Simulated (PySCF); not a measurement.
**Property calculation of Si$_{2}$H$_{6}$O$_{2}$**

The run: property calculation of Si$_{2}$H$_{6}$O$_{2}$, SMILES O[SiH2][SiH2]O. Method and program: M06-2X/cc-pVDZ, RKS (PySCF 2.14.0).

The geometry comes from this level: PBE0-D4/def2-TZVP.

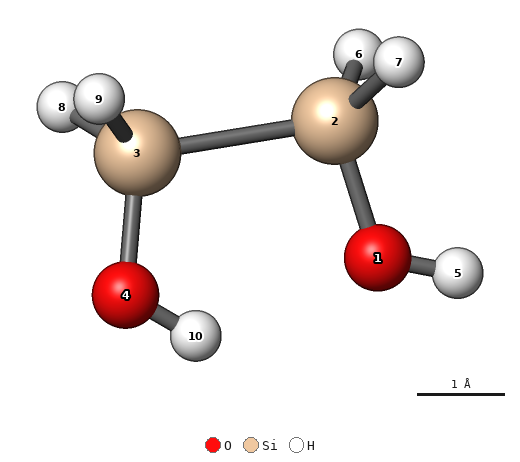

*The input geometry (ball-and-stick view, seen at a tilt; atoms are numbered from 1 in the order of the input).*

Bond lengths as drawn: H–O 0.96 Å, H–Si 1.49 Å, O–Si 1.65 to 1.67 Å and Si–Si 2.35 Å.

Input (job.py)
```python
import numpy
from pyscf import gto, scf, dft, lo

mol = gto.Mole()
mol.atom = [
    ('O', (-1.158200, 0.253600, -1.266100)),
    ('Si', (-0.972100, 0.423300, 0.381200)),
    ('Si', (1.219100, -0.412800, 0.593400)),
    ('O', (1.705400, -0.693400, -0.960300)),
    ('H', (-1.981400, 0.534700, -1.668000)),
    ('H', (-2.011900, -0.352900, 1.116800)),
    ('H', (-1.135200, 1.849600, 0.786600)),
    ('H', (1.260800, -1.669100, 1.391200)),
    ('H', (2.138000, 0.558800, 1.245000)),
    ('H', (1.018700, -0.543100, -1.616900)),
]
mol.max_memory = 1860
mol.spin = 0
mol.basis = 'cc-pvdz'
mol.verbose = 3
mol.build()

ks = dft.RKS(mol, xc='m06-2x')
ks.grids.level = 3
ks.conv_tol = 1e-10
ks.kernel()
if not ks.converged:
    ks = ks.newton().run(ks.mo_coeff, ks.mo_occ)

etot = ks.e_tot
print('Final energy', etot)
ks.analyze()
quad = ks.quad_moment()
occ = ks.mo_coeff[:, ks.mo_occ > 0]
iaos = lo.vec_lowdin(lo.iao.iao(mol, occ), ks.get_ovlp())
c = iaos.T @ ks.get_ovlp() @ occ
pop_iao, q_iao = scf.hf.mulliken_pop(lo.iao.reference_mol(mol), (c * ks.mo_occ[ks.mo_occ > 0]) @ c.T, numpy.eye(c.shape[0]), verbose=0)
print('IAO charges', numpy.round(q_iao, 4))
```

Run on 1 thread of Intel Xeon (Emerald Rapids), 16 GiB of memory available, shared host.

Launched with:
```bash
OMP_NUM_THREADS=1 python job.py
```

What the program printed
```
converged SCF energy = -732.991520001816
Final energy -732.9915200018163
**** MO energy ****
MO #1   energy= -67.0462290897996  occ= 2
MO #2   energy= -67.040232513986   occ= 2
MO #3   energy= -19.6485142301362  occ= 2
MO #4   energy= -19.6273190557641  occ= 2
MO #5   energy= -5.57573490996606  occ= 2
MO #6   energy= -5.56963565301815  occ= 2
MO #7   energy= -3.8852221828672   occ= 2
MO #8   energy= -3.88296317612473  occ= 2
MO #9   energy= -3.8829581465362   occ= 2
MO #10  energy= -3.8789638793578   occ= 2
MO #11  energy= -3.8772966165801   occ= 2
MO #12  energy= -3.87685990645202  occ= 2
MO #13  energy= -1.13315379595964  occ= 2
MO #14  energy= -1.11369012165983  occ= 2
MO #15  energy= -0.66162987321005  occ= 2
MO #16  energy= -0.625382909697594 occ= 2
MO #17  energy= -0.546243033091179 occ= 2
MO #18  energy= -0.523671530650136 occ= 2
MO #19  energy= -0.461437838559183 occ= 2
MO #20  energy= -0.447544796215813 occ= 2
MO #21  energy= -0.438583350798477 occ= 2
MO #22  energy= -0.434370426262134 occ= 2
MO #23  energy= -0.373969743661277 occ= 2
MO #24  energy= -0.356014980200158 occ= 2
MO #25  energy= -0.326641174709156 occ= 2
MO #26  energy= 0.0165867482668545 occ= 0
MO #27  energy= 0.0663078061775773 occ= 0
MO #28  energy= 0.0775706413101545 occ= 0
MO #29  energy= 0.0996840634607516 occ= 0
MO #30  energy= 0.116952842817711  occ= 0
MO #31  energy= 0.141050907736879  occ= 0
MO #32  energy= 0.143353791906864  occ= 0
MO #33  energy= 0.176591330233997  occ= 0
MO #34  energy= 0.218794283279824  occ= 0
MO #35  energy= 0.262079027288561  occ= 0
MO #36  energy= 0.294922586822373  occ= 0
MO #37  energy= 0.3158964683057    occ= 0
MO #38  energy= 0.343503820534444  occ= 0
MO #39  energy= 0.349617563423982  occ= 0
MO #40  energy= 0.378074900561443  occ= 0
MO #41  energy= 0.386864460442658  occ= 0
MO #42  energy= 0.425929097140589  occ= 0
MO #43  energy= 0.444711155061488  occ= 0
MO #44  energy= 0.456777556765509  occ= 0
MO #45  energy= 0.498032894222638  occ= 0
MO #46  energy= 0.513382168466004  occ= 0
MO #47  energy= 0.531818575698585  occ= 0
MO #48  energy= 0.54530551206457   occ= 0
MO #49  energy= 0.587407248866882  occ= 0
MO #50  energy= 0.602108076168213  occ= 0
MO #51  energy= 0.663075084643094  occ= 0
MO #52  energy= 0.704509381210615  occ= 0
MO #53  energy= 0.741739164169297  occ= 0
MO #54  energy= 0.854277201309159  occ= 0
MO #55  energy= 0.867024189122639  occ= 0
MO #56  energy= 0.907212979422525  occ= 0
MO #57  energy= 0.950535072486037  occ= 0
MO #58  energy= 1.01511882981705   occ= 0
MO #59  energy= 1.07063055714219   occ= 0
MO #60  energy= 1.09314045692377   occ= 0
MO #61  energy= 1.11850875712763   occ= 0
MO #62  energy= 1.1277052121577    occ= 0
MO #63  energy= 1.17845786179078   occ= 0
MO #64  energy= 1.26305227691141   occ= 0
MO #65  energy= 1.33660567256927   occ= 0
MO #66  energy= 1.36793978245266   occ= 0
MO #67  energy= 1.39175686022019   occ= 0
MO #68  energy= 1.44762008971514   occ= 0
MO #69  energy= 1.48543336408066   occ= 0
MO #70  energy= 1.51491999981442   occ= 0
MO #71  energy= 1.52677688399506   occ= 0
MO #72  energy= 1.55229786691613   occ= 0
MO #73  energy= 1.57563866227953   occ= 0
MO #74  energy= 1.60257988166362   occ= 0
MO #75  energy= 1.61520234845104   occ= 0
MO #76  energy= 1.6894833533773    occ= 0
MO #77  energy= 1.87543123966702   occ= 0
MO #78  energy= 1.91422433826663   occ= 0
MO #79  energy= 1.92478950141904   occ= 0
MO #80  energy= 1.94655544824159   occ= 0
MO #81  energy= 1.98725637856948   occ= 0
MO #82  energy= 2.00418806381459   occ= 0
MO #83  energy= 2.18255306946999   occ= 0
MO #84  energy= 2.19914353410278   occ= 0
MO #85  energy= 2.75567039830619   occ= 0
MO #86  energy= 2.79271751391645   occ= 0
MO #87  energy= 2.87948752897583   occ= 0
MO #88  energy= 2.93863810126604   occ= 0
MO #89  energy= 2.97668305835446   occ= 0
MO #90  energy= 2.99563884509287   occ= 0
MO #91  energy= 3.09730953003324   occ= 0
MO #92  energy= 3.12974392957493   occ= 0
MO #93  energy= 3.68712993325019   occ= 0
MO #94  energy= 3.7099582439545    occ= 0
 ** Mulliken atomic charges  **
charge of    0O =     -0.72870
charge of    1Si =      0.59685
charge of    2Si =      0.64475
charge of    3O =     -0.71651
charge of    4H =      0.33497
charge of    5H =     -0.11839
charge of    6H =     -0.11856
charge of    7H =     -0.11711
charge of    8H =     -0.11371
charge of    9H =      0.33640
Dipole moment(X, Y, Z, Debye): -2.46299,  0.86163, -0.32165
Traceless quadrupole moment (Debye*A):

IAO charges [-0.7911  0.6781  0.7396 -0.7845  0.3638 -0.1446 -0.1448 -0.1434 -0.1395
  0.3663]
```

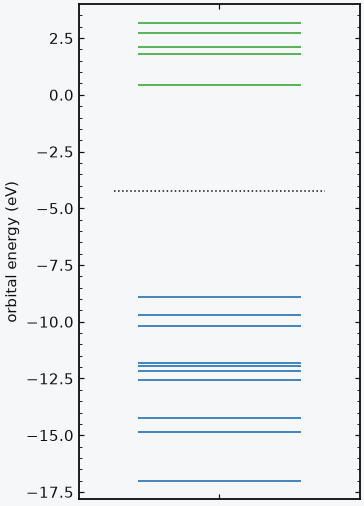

*Orbital energies near the frontier; the dotted line parts filled from empty levels, and levels within 0.02 eV of each other stand side by side.*

Highest filled −8.89 eV, lowest empty 0.45 eV, 9.34 eV apart.

Key numbers

```json
{"quantity": "outcome", "value": "converged"}
{"quantity": "total energy", "value": "−732.991520 hartree"}
{"quantity": "basis functions", "value": "94"}
{"quantity": "HOMO", "value": "−8.89 eV"}
{"quantity": "LUMO", "value": "0.45 eV"}
{"quantity": "dipole moment", "value": "2.63 D"}
{"quantity": "wall time", "value": "17 s"}
{"quantity": "peak memory", "value": "0.51 GiB"}
```
